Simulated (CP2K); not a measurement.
**IPEA1-xTB run of CH6BClSi (SMILES [SiH3]CBCl)**

Aim: the vertical ionisation energy of CH6BClSi at IPEA1-xTB, from 2 runs. 

Program for the calculation: CP2K 2026.2.

3 further runs of the same task are left out: 3 set aside as unsound or not needed.

## Step 1: The system as given

CH6BClSi: 10 atoms, total charge 0, spin state singlet. As SMILES, `[SiH3]CBCl`. Geometry: relaxed at GFN2-xTB. This is one conformer, not always the lowest.

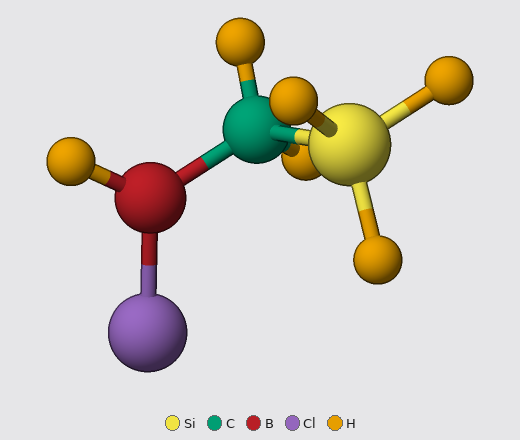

The structure, seen from a chosen angle (silicon yellow, carbon teal, boron red, chlorine purple, hydrogen amber).

## Step 2: Energy and forces at IPEA1-xTB

mol.inp reads:

```
&GLOBAL
  PROJECT_NAME mol
  RUN_TYPE ENERGY_FORCE
  PRINT_LEVEL MEDIUM
&END

&FORCE_EVAL
  METHOD QUICKSTEP
  &DFT
    # Quickstep
    &QS
      METHOD XTB
      EPS_DEFAULT 1.0E-10
      &XTB
        GFN_TYPE TBLITE
        &TBLITE
          METHOD IPEA1
        &END
        CHECK_ATOMIC_CHARGES F
      &END
    &END
    # cluster boundary conditions
    &POISSON
      PERIODIC NONE
      POISSON_SOLVER ANALYTIC
    &END
    # self-consistent field
    &SCF
      SCF_GUESS ATOMIC
      EPS_SCF 1.0E-07
      MAX_SCF 150
      ADDED_MOS 2
      &DIAGONALIZATION
        ALGORITHM STANDARD
      &END
      &MIXING
        METHOD DIRECT_P_MIXING
        ALPHA 0.4
      &END
      &SMEAR ON
        METHOD FERMI_DIRAC
        ELECTRONIC_TEMPERATURE [K] 300
      &END
    &END
    # extra output
    &PRINT
      &MOMENTS
        PERIODIC F
        REFERENCE COM
        MAX_MOMENT 1
      &END
      &MO ON
        ENERGIES T
        OCCUPATION_NUMBERS T
        NDIGITS 6
        &EACH
          QS_SCF 0
        &END
        ADD_LAST NUMERIC
      &END
      &HIRSHFELD OFF
      &END
    &END
  &END
  &SUBSYS
    &CELL
      ABC 16 15.4 15.7
      PERIODIC NONE
    &END
    &COORD
      SCALED T
      Si   0.44077719   0.54847565   0.55467675
      C    0.48561031   0.43282565   0.55250924
      B    0.55568469   0.42610812   0.48454490
      Cl   0.53127969   0.40170682   0.38164299
      H    0.40721531   0.57147630   0.47099268
      H    0.37382656   0.54893344   0.61835701
      H    0.50617594   0.61008929   0.57923854
      H    0.43288906   0.38991071   0.53981178
      H    0.50809594   0.41894708   0.61656911
      H    0.62617344   0.44046526   0.50022070
    &END
  &END
  &PRINT
    &FORCES ON
    &END
  &END
&END
```

The run is started by

```bash
$ OMP_NUM_THREADS=1 cp2k.psmp -i mol.inp -o mol.out
```

The program printed:

```text
CP2K| version string:                                       CP2K version 2026.2
[...]
 GLOBAL| Method name                                                        CP2K
[...]
 GLOBAL| Run type                                                   ENERGY_FORCE
[...]
                             - Atoms:                                         10
[...]
                             - Spherical basis functions:                     40
[...]
 Number of electrons:                                                         24
[...]
  *** SCF run converged in    14 steps ***
[...]
  Fermi energy:                                                -0.30230886903021
[...]
 TB_DIPOLE| Moment [Debye]         -0.76435841       0.06696917       1.29240874
 TB_DIPOLE| Derivative [a.u.]       0.00000000       0.00000000       0.00000000
[...]
 ENERGY| Total FORCE_EVAL ( QS ) energy [hartree]            -13.685459701224310
 FORCES| Atomic forces [hartree/bohr]
 FORCES|   Atom     x               y               z               |f|
 FORCES|      1 -5.14293673E-03  1.17245309E-02  1.45931590E-03   1.28858072E-02
 FORCES|      2 -1.26144004E-03  6.95907349E-03 -3.61656507E-03   7.94351797E-03
 FORCES|      3  2.68102475E-04 -2.44086621E-03 -8.90112119E-03   9.23361604E-03
 FORCES|      4 -6.48512851E-04  5.37376597E-04  2.17533109E-03   2.33268255E-03
 FORCES|      5  4.22222127E-03 -2.69379572E-03  1.20553384E-02   1.30543047E-02
 FORCES|      6  9.51612264E-03  1.75888594E-03 -9.26565989E-03   1.33978626E-02
 FORCES|      7 -1.04827427E-02 -7.83037531E-03 -3.25388525E-03   1.34829686E-02
 FORCES|      8 -8.02439770E-03 -6.91637602E-03 -1.84247821E-03   1.07527644E-02
 FORCES|      9  2.46466175E-03 -2.17953434E-03  1.04444590E-02   1.09504179E-02
 FORCES|     10  9.08892188E-03  1.08108063E-03  7.45265200E-04   9.18328136E-03
 FORCES| Sum     1.90819582E-16 -2.14672030E-17 -2.54353830E-16
 FORCES| Total atomic force                                       3.18698642E-16
[...]
```

It took 0.99 s on 1 thread of Intel Xeon 6975P-C (Granite Rapids), shared host; peak memory 0.19 GiB.

## Step 3: The doublet cation

molecule.inp reads:

```
&FORCE_EVAL
 METHOD Quickstep
 &DFT
  CHARGE 1
  MULTIPLICITY 2
  LSD T
  &QS
   METHOD XTB
   EPS_DEFAULT 1.0E-10
   &XTB
    GFN_TYPE TBLITE
    &TBLITE
     METHOD IPEA1
    &END TBLITE
    CHECK_ATOMIC_CHARGES F
   &END XTB
  &END QS
  ! no periodic images
  &POISSON
   PERIODIC NONE
   POISSON_SOLVER ANALYTIC
  &END POISSON
  ! SCF settings
  &SCF
   SCF_GUESS ATOMIC
   EPS_SCF 1.0E-07
   MAX_SCF 150
   ADDED_MOS 4
   &DIAGONALIZATION
    ALGORITHM STANDARD
   &END DIAGONALIZATION
   &MIXING
    METHOD DIRECT_P_MIXING
    ALPHA 0.4
   &END MIXING
   &SMEAR ON
    METHOD FERMI_DIRAC
    ELECTRONIC_TEMPERATURE [K] 300
   &END SMEAR
  &END SCF
  ! extra output
  &PRINT
   &MOMENTS
    PERIODIC F
    REFERENCE COM
    MAX_MOMENT 1
   &END MOMENTS
   &MO ON
    ENERGIES T
    OCCUPATION_NUMBERS T
    NDIGITS 6
    &EACH
     QS_SCF 0
    &END EACH
    ADD_LAST NUMERIC
   &END MO
   &HIRSHFELD OFF
   &END HIRSHFELD
  &END PRINT
 &END DFT
 &SUBSYS
  ! vacuum box
  &CELL
   ABC 16 15.4 15.7
   PERIODIC NONE
  &END CELL
  &COORD
   SCALED T
   Si   0.44077719   0.54847565   0.55467675
   C    0.48561031   0.43282565   0.55250924
   B    0.55568469   0.42610812   0.48454490
   Cl   0.53127969   0.40170682   0.38164299
   H    0.40721531   0.57147630   0.47099268
   H    0.37382656   0.54893344   0.61835701
   H    0.50617594   0.61008929   0.57923854
   H    0.43288906   0.38991071   0.53981178
   H    0.50809594   0.41894708   0.61656911
   H    0.62617344   0.44046526   0.50022070
  &END COORD
 &END SUBSYS
 ! extra output
 &PRINT
  &FORCES ON
  &END FORCES
 &END PRINT
&END FORCE_EVAL

&GLOBAL
 PROJECT molecule
 RUN_TYPE ENERGY_FORCE
 PRINT_LEVEL MEDIUM
&END GLOBAL
```

The run is started by

```bash
$ OMP_NUM_THREADS=1 cp2k.psmp molecule.inp > molecule.out
```

The program printed:

```text
CP2K| version string:                                       CP2K version 2026.2
[...]
 GLOBAL| Method name                                                        CP2K
[...]
 GLOBAL| Run type                                                   ENERGY_FORCE
[...]
                             - Atoms:                                         10
[...]
                             - Spherical basis functions:                     40
[...]
 Number of electrons:                                                         12
[...]
  *** SCF run converged in    21 steps ***
[...]
  Fermi energy:                                                -0.62427410181490
[...]
 TB_DIPOLE| Moment [Debye]         -1.34701094       1.02359333       3.62880005
 TB_DIPOLE| Derivative [a.u.]       0.00000000       0.00000000       0.00000000
[...]
 ENERGY| Total FORCE_EVAL ( QS ) energy [hartree]            -13.145676345808827
 FORCES| Atomic forces [hartree/bohr]
 FORCES|   Atom     x               y               z               |f|
 FORCES|      1 -3.49799464E-03  2.93421026E-02 -6.91956178E-03   3.03492221E-02
 FORCES|      2 -5.28301703E-03 -9.12501020E-03  1.01480934E-02   1.46342024E-02
 FORCES|      3  3.25332258E-03  4.80400488E-03 -3.94971629E-02   3.99210277E-02
 FORCES|      4  1.46404050E-03  2.07027792E-03  1.86768085E-02   1.88481469E-02
 FORCES|      5  3.15690041E-03 -2.96108489E-03  8.78914006E-03   9.79709278E-03
 FORCES|      6  6.13825602E-03 -7.03830540E-03 -4.04287951E-03   1.01764829E-02
 FORCES|      7 -6.19916889E-03 -7.45615371E-03 -2.58056991E-03   1.00341050E-02
 FORCES|      8 -7.94410012E-03 -6.66377777E-03 -1.47356921E-03   1.04731116E-02
 FORCES|      9  1.06668954E-03 -4.41148022E-04  1.08682087E-02   1.09293366E-02
 FORCES|     10  7.84507162E-03 -2.53090539E-03  6.03149271E-03   1.02141830E-02
 FORCES| Sum     3.74700271E-16 -3.20923843E-17 -1.24032729E-16
 FORCES| Total atomic force                                       3.95997894E-16
[...]
```

Run time: 1 s. Hardware: 1 thread of Intel Xeon 6975P-C (Granite Rapids), shared host; peak memory 0.19 GiB.

## Step 4: What came out

At IPEA1-xTB:

| quantity | value |
| --- | --- |
| singlet CH6BClSi: total energy | -13.68546 Eh |
| singlet CH6BClSi: dipole moment (from atomic charges alone) | 1.50 D |
| singlet CH6BClSi: HOMO energy | -12.50 eV |
| singlet CH6BClSi: LUMO energy | -7.33 eV |
| singlet CH6BClSi: HOMO–LUMO gap | 5.17 eV |
| singlet CH6BClSi: largest force on an atom | 0.693 eV/Å |
| doublet cation: total energy | -13.14568 Eh |
| doublet cation: HOMO energy (highest over α and β) | -17.10 eV |
| doublet cation: LUMO energy (lowest over α and β) | -16.88 eV |
| doublet cation: largest force on an atom | 2.053 eV/Å |
| vertical ionisation energy (to the doublet cation) | 14.688 eV |

Removing an electron at fixed nuclei costs 14.69 eV (339 kcal/mol). The largest force (singlet CH6BClSi) is 0.69 eV/Å: the shape isn't a stationary point for this species at this level. No empirical shift is applied, and without it xTB methods put this difference several eV too high. The dipole (singlet CH6BClSi) comes from point charges on the atoms alone, without atomic dipoles, so it is partial.
